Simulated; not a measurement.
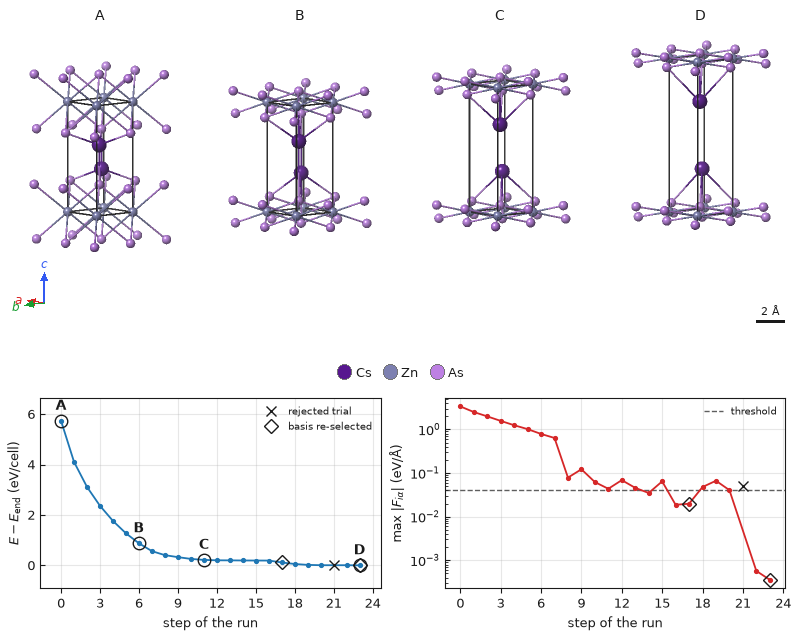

Frames of a relaxation of a crystal of Cs2ZnAs2 (built on the EuMn2P2 type) (coarse preliminary run), marked on the history of the run. A ball-and-stick model of the cell of the calculation, seen from a free direction.

Case: EuMn2P2 type (P-3m1, No. 164).

The calculation used DFT PBE, scalar-relativistic, plane waves, PAW.

Input file:
```yaml
crystal:
  lattice:
    - [4.8056919119, 0.0, 0.0]
    - [-2.402845956, 4.1618512785, 0.0]
    - [0.0, 0.0, 8.1591234332]
  atoms:
    - { symbol: Cs, position: [0.3333333333, 0.6666666667, 0.62] }
    - { symbol: Cs, position: [0.6666666667, 0.3333333333, 0.38] }
    - { symbol: Zn, position: [0.0, 0.0, 0.0] }
    - { symbol: As, position: [0.3333333333, 0.6666666667, 0.26] }
    - { symbol: As, position: [0.6666666667, 0.3333333333, 0.74] }
basis:
  ecutwfc: 420
kpoints:
  mp_grid: { grid: [6, 6, 2] }
hamiltonian:
  xc: pbe
scf:
  occupations: { method: gaussian, width: 0.1 }
  lower_state_search: "off"
output:
  forces: true
  stress: true
  eigenvalues: true
relax:
  adjacent_minimum: "off"
  f_tol: 0.04
  max_steps: 70
  cell: { stress_tol: 0.4 }
```

Run as
```bash
dft run input.yaml --threads 1 --pin off --max-ram 2560MiB --backend cpu --events-out ev --progress --plain --runs-dir out
```

Describe the path.

Over 20 accepted moves (23 points after the start) the energy falls by 5.731 eV per cell of the calculation. The largest force component goes from 3.4 to 0.00036 eV/Å. The pressure goes from 8.49 to 0.02 GPa. The line search rejected the trial step at point 21 of the run, counted from 0. At 2 points the geometry stayed and the basis and grid were re-selected for the new cell (energy shift of 75.3 meV per cell of the calculation at most each time). The largest moves relative to the cell, 2.48 Å, are those of As4 and As5. As5 goes along +c. Largest moves by element: As 2.48 Å, Cs 1.22 Å. Zn stays in place. The volume changes by +34.0 %, with a = b 4.806 → 4.712 Å (−1.9 %), c 8.159 → 11.369 Å (+39.3 %). Some distances before and after: Cs1–As4 2.937 → 7.793 Å, Cs1–Cs2 3.396 → 5.843 Å, As4–As5 5.069 → 2.883 Å, Cs1–As4 (another image) 5.222 → 3.576 Å. New near contacts form, among them: Cs1–As4 (another periodic image) (5.22 → 3.58 Å), Cs2–As5 (another periodic image) (5.22 → 3.58 Å). Near contacts open, among them: Cs1–As4 (2.94 → 7.79 Å), Cs2–As5 (2.94 → 7.79 Å). Among the angles between lasting bonds that change: Cs1–As5–Cs1 109.5° → 77.2°, As5–Cs1–As5 109.5° → 77.2°. The space group stays P-3m1 (No. 164). Energy changes below include the shifts from bases selected anew. From step 0 to 6: As atoms move most (1.18 Å), volume +1.6 %, energy −4.857 eV per cell of the calculation. From step 6 to 11: As atoms move most (0.50 Å), volume +8.5 %, energy −0.658 eV per cell of the calculation. From step 11 to 23: Cs atoms move most (0.39 Å), volume +21.5 %, energy −0.216 eV per cell of the calculation.

Limits of the set-up: the k-point mesh may be coarse for a cell with partly filled bands.

Cost: the PBE cell relaxation behind this (5 atoms in its input) needed 3 min (wall time) on one thread of Arm Neoverse V1, with a peak memory of 0.51 GiB. The host was shared, so the time is rough. The program was a development build.
